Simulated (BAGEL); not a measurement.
**BH3 (borane) at B3LYP/6-31G(d) (density fitting with qzvpp-jkfit, spherical functions)**

Aim: the energy change on altering one bond length of BH3 (borane) at B3LYP/6-31G* (density fitting with qzvpp-jkfit, spherical functions), from 2 runs. 

The results are computed with BAGEL 1.2.2.

15 further runs of the same task are left out: 15 set aside as unsound or not needed.

## (1) The system as given

BH3 has 4 atoms, charge 0, and is taken as a singlet. As SMILES, `B`. The coordinates come from a PBE0-D4/def2-TZVP relaxation.

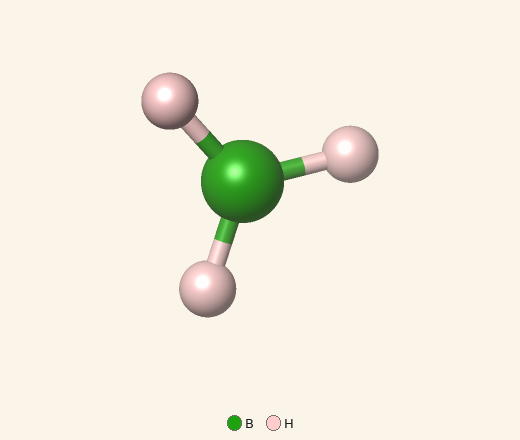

Viewed from a chosen angle; boron green, hydrogen pink.

## (2) The energy at B3LYP/6-31G(d) (density fitting with qzvpp-jkfit, spherical functions)

calc.json

```json
{ "bagel" : [

{
  "title" : "molecule",
  "basis" : "6-31gs.json",
  "df_basis" : "qzvpp-jkfit",
  "angstrom" : "true",
  "geometry" : [
    { "atom" : "B", "xyz" : [       0.013900,      -0.015100,      -0.005100 ] },
    { "atom" : "H", "xyz" : [       0.982200,       0.381700,       0.568800 ] },
    { "atom" : "H", "xyz" : [      -0.276200,      -1.171800,       0.043000 ] },
    { "atom" : "H", "xyz" : [      -0.664400,       0.744900,      -0.626900 ] }
  ]
},

{
  "title" : "ks",
  "xc_func" : "b3lyp",
  "charge" : 0
},

{
  "title" : "print",
  "file" : "orbitals.molden",
  "orbitals" : "true"
}

]}
```

The basis set 6-31G* is read from a file made from the Basis Set Exchange's data (not shown).

Started as:

```sh
$ BAGEL_NUM_THREADS=1 BAGEL calc.json > calc.out
```

The program printed:

```text
* using 1 threads per process

  ===============================================================
  ===============================================================

  *** Geometry ***

  { "atom" : "B", "xyz" : [      0.026267,     -0.028535,     -0.009638 ] },
  { "atom" : "H", "xyz" : [      1.856089,      0.721308,      1.074876 ] },
  { "atom" : "H", "xyz" : [     -0.521942,     -2.214381,      0.081258 ] },
  { "atom" : "H", "xyz" : [     -1.255534,      1.407657,     -1.184669 ] },

  Number of auxiliary basis functions:      129

  Since a DF basis is specified, we compute 2- and 3-index integrals:
    o Being stored without compression. Storage requirement is 0.000 GB

  Number of basis functions:       20
  Number of electrons      :        8

    * METHOD: MOLECULE                             0.01

  *** Kohn-Sham DFT ***

    * Removing 4596 points whose weight is below 1.00e-10
    * Grid points: 55028

  === Nuclear Repulsion ===
     7.4188382348

       - DIIS with orbital gradients will be used.

  === KS iteration (b3lyp / 6-31gs.json) ===
      0        -23.59368295          0.15173157           0.03
      1        -25.81717763          0.09365781           0.03
      2        -26.29028766          0.07385447           0.03
      3        -26.61178252          0.00317870           0.03
      4        -26.61242188          0.00022601           0.03
      5        -26.61242478          0.00000746           0.03
      6        -26.61242479          0.00000089           0.03
      7        -26.61242479          0.00000002           0.03
      8        -26.61242479          0.00000001           0.03
    * SCF iteration converged.

    * Permanent dipole moment:
           (   -0.000027,     0.000013,     0.000067) a.u.

    * METHOD: KS                                   0.34

    * METHOD: PRINT                                0.00

  ===============================================================
```

It took 0.48 s on 1 thread of Arm Neoverse V2, shared host.

## (3) The distorted shape at the same level

job.json

```json
{ "bagel": [

{
  "title": "molecule",
  "basis": "6-31gs.json",
  "df_basis": "qzvpp-jkfit",
  "angstrom": true,
  "geometry": [
    { "atom": "B", "xyz": [       0.158940,       0.563211,      -0.029148 ] },
    { "atom": "H", "xyz": [       1.127240,       0.960011,       0.544752 ] },
    { "atom": "H", "xyz": [      -0.276200,      -1.171800,       0.043000 ] },
    { "atom": "H", "xyz": [      -0.519360,       1.323211,      -0.650948 ] }
  ]
},

{
  "title": "ks",
  "xc_func": "b3lyp"
},

{
  "title": "print",
  "file": "orbitals.molden",
  "orbitals": true
}

]}
```

The basis set 6-31G* is read from a file made from the Basis Set Exchange's data (not shown).

Started as:

```sh
$ BAGEL_NUM_THREADS=1 BAGEL job.json > job.out
```

The program printed:

```text
* using 1 threads per process

  ===============================================================
  ===============================================================

  *** Geometry ***

  { "atom" : "B", "xyz" : [      0.300353,      1.064315,     -0.055082 ] },
  { "atom" : "H", "xyz" : [      2.130175,      1.814158,      1.029432 ] },
  { "atom" : "H", "xyz" : [     -0.521942,     -2.214381,      0.081258 ] },
  { "atom" : "H", "xyz" : [     -0.981448,      2.500506,     -1.230113 ] },

  Number of auxiliary basis functions:      129

  Since a DF basis is specified, we compute 2- and 3-index integrals:
    o Being stored without compression. Storage requirement is 0.000 GB

  Number of basis functions:       20
  Number of electrons      :        8

    * METHOD: MOLECULE                             0.01

  *** Kohn-Sham DFT ***

    * Removing 4051 points whose weight is below 1.00e-10
    * Grid points: 55573

  === Nuclear Repulsion ===
     6.5748026544

       - DIIS with orbital gradients will be used.

  === KS iteration (b3lyp / 6-31gs.json) ===
      0        -23.23407267          0.14107963           0.04
      1        -25.56538023          0.09760657           0.03
      2        -25.77776773          0.10498965           0.03
      3        -26.54339998          0.00338567           0.03
      4        -26.54399909          0.00057106           0.03
      5        -26.54401699          0.00021403           0.03
      6        -26.54401942          0.00002406           0.03
      7        -26.54401945          0.00000073           0.03
      8        -26.54401945          0.00000005           0.03
      9        -26.54401945          0.00000001           0.03
    * SCF iteration converged.

    * Permanent dipole moment:
           (   -0.088475,    -0.352703,     0.014714) a.u.

    * METHOD: KS                                   0.38

    * METHOD: PRINT                                0.00

  ===============================================================
```

Run time: 0.52 s. Hardware: 1 thread of Arm Neoverse V2, shared host.

## (4) What came out

Level: B3LYP/6-31G* (density fitting with qzvpp-jkfit, spherical functions).

| quantity | value |
| --- | --- |
| first shape: total energy | -26.61242 Eh |
| first shape: dipole moment | 0.00 D |
| first shape: HOMO energy | -9.57 eV |
| first shape: LUMO energy | -1.78 eV |
| first shape: HOMO–LUMO gap | 7.78 eV |
| distorted shape: total energy | -26.54402 Eh |
| distorted shape: dipole moment | 0.93 D |
| distorted shape: HOMO energy | -7.96 eV |
| distorted shape: LUMO energy | -2.11 eV |
| distorted shape: HOMO–LUMO gap | 5.85 eV |
| energy change with the B1–H3 bond stretched from 1.193 to 1.790 Å | 1.861 eV |

With the B1–H3 bond stretched from 1.193 to 1.790 Å the energy rises by 1.86 eV (180 kJ/mol). The first shape isn't relaxed at this level, so the change isn't measured from a minimum.
